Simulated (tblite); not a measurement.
## C4H5FO: molecular dynamics

The run: molecular dynamics of C4H5FO. Method and program: GFN2-xTB Langevin dynamics, gas phase (tblite 0.8.0).

It belongs to a series of runs on one base structure; here: CH3 replaced by H.

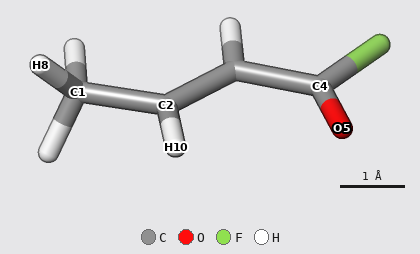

The starting structure (stick view, seen at a tilt; atoms are numbered from 1 in the order of the input). Bond lengths as drawn: C–C 1.34 to 1.48 Å, C–F 1.37 Å, C–H 1.08 to 1.09 Å and C–O 1.19 Å.

The input:
```
{"job": {"kind": "md", "xc": "GFN2-xTB", "basis": "xTB", "temperature": 300, "steps": 2000, "every": 50}, "charge": 0, "multiplicity": 1}
C     -1.721033    -0.423921    -0.014122
C     -0.272165    -0.358237    -0.307412
C      0.594052     0.450663     0.307557
C      2.003574     0.439000    -0.039036
O      2.594454    -0.220668    -0.827113
F      2.696388     1.360015     0.704913
H     -2.291641    -0.198899    -0.914927
H     -1.987976    -1.435991     0.289457
H     -2.001282     0.271623     0.772353
H      0.098783    -1.021865    -1.078889
H      0.292270     1.140948     1.081255
```

The first line tells a small driver script what to run in tblite; the rest is the geometry in Å.

Command:
```bash
OMP_NUM_THREADS=1 python <driver script> task.json out
```

Log:
```
t/fs     T/K      E/eV
    0.0   263.2   -541.11928
   25.0   158.2   -540.85755
   50.0   234.2   -540.86095
   75.0   204.5   -540.79009
  100.0   246.6   -540.80769
  125.0   274.0   -540.88193
  150.0   375.9   -540.81741
  175.0   315.7   -540.68820
  200.0   344.5   -540.74651
  225.0   341.1   -540.72929
  250.0   250.0   -540.76636
  275.0   235.4   -540.87402
  300.0   257.6   -540.93134
  325.0   266.3   -540.91750
  350.0   295.3   -540.87913
  375.0   282.9   -540.81422
  400.0   248.1   -540.79291
  425.0   230.5   -540.79513
  450.0   229.1   -540.82129
  475.0   316.0   -540.86812
  500.0   225.3   -540.67959
  525.0   366.3   -540.76685
  550.0   307.3   -540.63382
  575.0   354.2   -540.73858
  600.0   353.5   -540.75656
  625.0   342.2   -540.79219
  650.0   370.6   -540.79077
  675.0   250.2   -540.71014
  700.0   222.6   -540.73305
  725.0   237.0   -540.73372
  750.0   281.4   -540.89554
  775.0   229.2   -540.84298
  800.0   299.5   -540.91036
  825.0   296.5   -540.79562
  850.0   272.1   -540.75198
  875.0   403.9   -540.80876
  900.0   184.5   -540.69299
  925.0   216.6   -540.73307
  950.0   275.4   -540.68383
  975.0   322.7   -540.72804
 1000.0   377.9   -540.81038
```

Trajectory as extended XYZ (Å, eV, eV/Å), 9 of the 41 frames kept, from step=0 to step=40:
```
11
Properties=species:S:1:pos:R:3:forces:R:3 step=0 time_fs=0.0 energy=-541.11928 temperature=263.2
C    -1.7210   -0.4239   -0.0141   -0.0012  -0.0002   0.0011
C    -0.2722   -0.3582   -0.3074    0.0006   0.0003   0.0023
C     0.5941    0.4507    0.3076    0.0014   0.0031   0.0017
C     2.0036    0.4390   -0.0390    0.0019   0.0003  -0.0050
O     2.5945   -0.2207   -0.8271   -0.0044   0.0067  -0.0002
F     2.6964    1.3600    0.7049    0.0007  -0.0052  -0.0030
H    -2.2916   -0.1989   -0.9149    0.0034  -0.0030   0.0020
H    -1.9880   -1.4360    0.2895   -0.0037  -0.0002  -0.0058
H    -2.0013    0.2716    0.7724   -0.0045   0.0034  -0.0033
H     0.0988   -1.0219   -1.0789    0.0037  -0.0035   0.0060
H     0.2923    1.1409    1.0813    0.0022  -0.0017   0.0042
11
Properties=species:S:1:pos:R:3:forces:R:3 step=5 time_fs=125.0 energy=-540.88193 temperature=274.0
C    -1.7545   -0.9343    0.1985   -1.1493  -1.0370   0.0564
C    -0.3142   -0.7914   -0.0649    0.7153   0.2990  -0.2146
C     0.4271    0.3150    0.0989   -1.3970   0.2223   0.9785
C     1.8382    0.3969   -0.1157   -0.2427   0.6631   0.5761
O     2.5689   -0.0948   -0.8804    0.8824  -1.0444  -1.1818
F     2.3664    1.2996    0.7661    0.2100   0.4380   0.4061
H    -2.2991   -1.1702   -0.7754    0.6612   0.2200   1.1771
H    -1.9365   -1.8227    0.9001    0.2233   1.1290  -0.9753
H    -2.2203   -0.0423    0.6471    0.3501  -0.3502  -0.2399
H     0.2269   -1.6599   -0.4316   -0.2779  -0.0443  -0.1071
H     0.0254    1.2063    0.6145    0.0245  -0.4955  -0.4754
11
Properties=species:S:1:pos:R:3:forces:R:3 step=10 time_fs=250.0 energy=-540.76636 temperature=250.0
C    -1.5150   -1.6812   -0.2866   -1.1750   1.1919   1.5310
C    -0.1505   -1.1704   -0.3810    1.0771   0.7895  -0.5550
C     0.2604   -0.0640    0.2911    0.0310  -1.2153   0.1483
C     1.6587    0.2973    0.1578   -2.3830   2.1449   0.8340
O     2.4828   -0.3205   -0.3526    2.8832  -1.4558  -1.2446
F     1.9330    1.6007    0.6100   -0.1546  -0.7267  -0.0208
H    -2.1826   -1.3769   -1.1039    0.3644   0.0467   0.1734
H    -1.5180   -2.7317   -0.2381    0.0039  -1.3447  -0.1061
H    -1.9533   -1.3090    0.6989    0.2296  -0.3311  -1.2723
H     0.5450   -1.6928   -1.1100   -0.7904   0.8402   0.9618
H    -0.3176    0.4135    1.0756   -0.0862   0.0606  -0.4497
11
Properties=species:S:1:pos:R:3:forces:R:3 step=15 time_fs=375.0 energy=-540.81422 temperature=282.9
C    -1.4987   -1.8487   -0.2461   -0.2883  -0.2491  -1.5049
C    -0.0847   -1.5136   -0.3190    1.3957  -0.9601   0.0498
C     0.4592   -0.3419    0.0054   -1.2875  -0.5027   0.1843
C     1.8271   -0.0740    0.2273    0.5814   0.6710  -0.9238
O     2.8011   -0.7032    0.0321    0.8556  -0.9978   0.0752
F     1.9910    1.2212    0.6048    0.0047   0.6867   0.4674
H    -1.7951   -2.0053   -1.2964   -0.1966  -0.5991   0.3148
H    -1.6025   -2.7275    0.3584   -0.2201  -0.6254  -0.0394
H    -2.1713   -1.1148    0.1051   -0.3194   1.1021   0.6523
H     0.5404   -2.3833   -0.6329   -0.2405   0.8381   0.3972
H    -0.2221    0.4472    0.2200   -0.2848   0.6362   0.3270
11
Properties=species:S:1:pos:R:3:forces:R:3 step=20 time_fs=500.0 energy=-540.67959 temperature=225.3
C    -1.2520   -2.0148   -0.5841   -0.1432  -1.1256  -0.7471
C     0.1919   -1.8013   -0.1787   -2.8693  -0.3170  -0.3732
C     0.6233   -0.5989    0.1238    0.5462   1.8660   0.0105
C     2.0251   -0.4899    0.3327    2.5114   0.1775   1.0859
O     2.9551   -1.2447    0.2598   -1.2855   0.7121  -0.1374
F     2.3145    0.8049    0.7975    0.0611  -0.3249  -0.2551
H    -1.3395   -2.9204   -1.2405    0.2983   0.6072   0.4507
H    -1.9578   -2.2714    0.2570    0.8459   0.8135  -0.6766
H    -1.5828   -1.1659   -1.2310    0.0124  -0.5332   1.0463
H     0.8692   -2.6151   -0.0974    0.2630  -0.5797  -0.1379
H     0.1557    0.4109    0.1864   -0.2403  -1.2959  -0.2659
11
Properties=species:S:1:pos:R:3:forces:R:3 step=25 time_fs=625.0 energy=-540.79219 temperature=342.2
C    -1.0002   -2.2306   -0.5730    0.1605  -2.1955  -0.1169
C     0.3817   -1.7957   -0.2636    1.1249  -1.7642  -0.4108
C     0.8791   -0.6260    0.1603   -1.2153  -0.5380  -0.2626
C     2.2701   -0.4703    0.4493    1.6059  -0.8001   0.9109
O     3.1417   -1.2994    0.5296   -1.0707   1.0474  -0.4089
F     2.5782    0.8168    0.8354   -0.1333  -0.1896  -0.2462
H    -1.1023   -2.4450   -1.6790    0.1118   0.2907   1.1788
H    -1.1854   -3.2388   -0.0360    0.4546   1.2341  -0.9036
H    -1.7967   -1.6287   -0.2255   -0.4919   1.0727   0.0665
H     1.1076   -2.6715   -0.4350   -0.7553   1.4677   0.2235
H     0.1834    0.1701    0.3672    0.2087   0.3747  -0.0308
11
Properties=species:S:1:pos:R:3:forces:R:3 step=30 time_fs=750.0 energy=-540.89554 temperature=281.4
C    -1.1659   -2.0803   -0.3647   -1.6491   0.5038  -0.0570
C     0.2332   -1.7220   -0.2487    0.9566  -0.0477   0.9413
C     0.6607   -0.5058    0.0894    0.7108   1.2104  -0.2644
C     2.0936   -0.1849    0.2663   -0.2857  -0.1320  -0.6764
O     3.0439   -0.8660    0.0728   -0.0019  -0.2919   0.1986
F     2.3273    1.1301    0.5901   -0.4748  -0.1785   0.0899
H    -1.3752   -2.3419   -1.3777   -0.0073  -0.7441  -0.8994
H    -1.5205   -2.9199    0.2749    0.4822   0.7293  -0.3141
H    -1.8023   -1.1769   -0.2588    0.2469  -0.5028   0.5980
H     0.9740   -2.5094   -0.3129   -0.0236  -0.0989   0.0068
H     0.0195    0.3804    0.0650    0.0458  -0.4476   0.3767
11
Properties=species:S:1:pos:R:3:forces:R:3 step=35 time_fs=875.0 energy=-540.80876 temperature=403.9
C    -1.2876   -1.8786   -0.6594   -0.0711   0.1721   2.3209
C     0.1621   -1.5972   -0.3692   -0.7626   3.3252  -0.7232
C     0.6387   -0.2991   -0.2521    0.1787  -1.8189  -0.2655
C     2.0976    0.0127   -0.2432   -2.3925   0.6921   0.0772
O     3.0340   -0.6758   -0.3266    1.2132  -0.9830  -0.0215
F     2.2725    1.3823   -0.2000   -0.0652  -0.1430   0.0446
H    -1.3957   -2.5944   -1.4335   -0.0264  -0.3513  -0.8253
H    -1.7391   -2.3670    0.2487    0.4357   0.2036  -0.5594
H    -1.8997   -0.9910   -0.7931    0.2575   0.0650  -0.3527
H     0.7625   -2.4541   -0.4719    0.9615  -0.5073   0.2431
H    -0.0182    0.5811   -0.2529    0.2712  -0.6545   0.0620
11
Properties=species:S:1:pos:R:3:forces:R:3 step=40 time_fs=1000.0 energy=-540.81038 temperature=377.9
C    -1.5148   -1.5239   -0.4326   -0.5355  -0.8579   0.8007
C    -0.0571   -1.2969   -0.2198   -0.1572   0.1091  -1.6251
C     0.5249   -0.0811   -0.3427    0.4418  -1.9524   0.7720
C     1.9803   -0.1092   -0.3615   -0.7485   1.2769   0.0248
O     2.7576   -0.9839   -0.3143    0.6081  -0.9928   0.0549
F     2.4488    1.1703   -0.4985    0.2487   0.3942  -0.0334
H    -1.7940   -2.5900   -0.3360    0.3268   0.4522   0.1292
H    -2.0357   -0.9741    0.3378   -0.3314   0.1367   0.3518
H    -1.9934   -1.2083   -1.3568    0.7100   0.3059  -0.2608
H     0.5722   -2.2079   -0.2118   -0.2892   0.7792   0.0963
H     0.0295    0.8564   -0.2745   -0.2737   0.3490  -0.3103
```

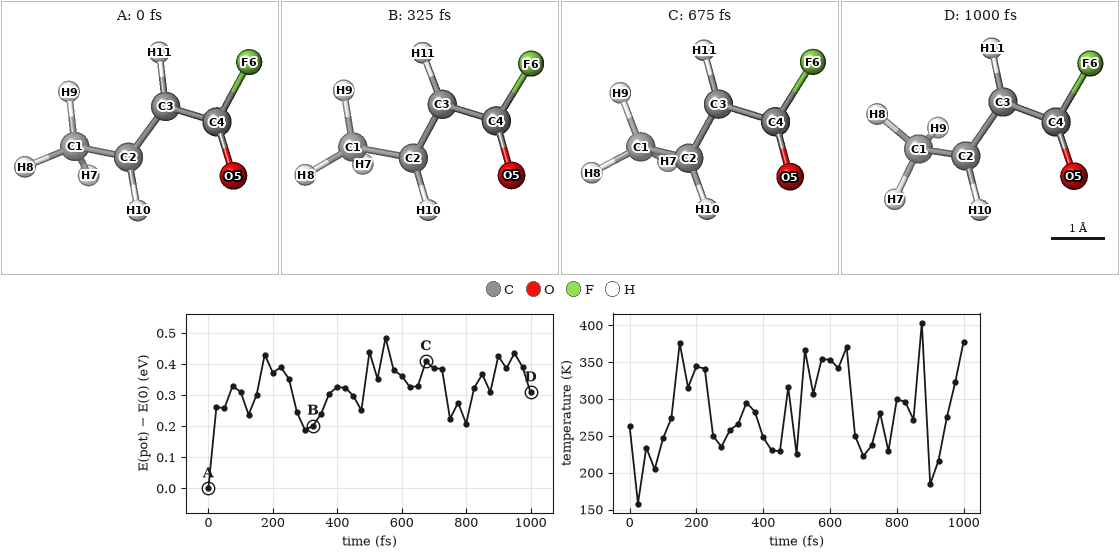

Frames of the molecular dynamics (ball-and-stick, seen at a tilt) above the curves, on which the letters mark them. The trajectory kept here has 41 frames over 1000 fs. The temperature starts at 263 K, ranges from 158 to 404 K and averages 295 K over the second half. The potential energy ends 0.309 eV above its first value. After an unweighted best fit of the last frame on the first, the root-mean-square displacement is 0.51 Å, and H9 has moved furthest (0.87 Å).

Summary:

- outcome: finished
- mean temperature over the second half: 295 K
- trajectory: 41 frames kept, 1000 fs
- hardware: 1 CPU thread, shared host
- wall time: 15 s
- peak memory: 0.18 GiB

Hardware: one thread of AMD EPYC. The machine was shared with other jobs.
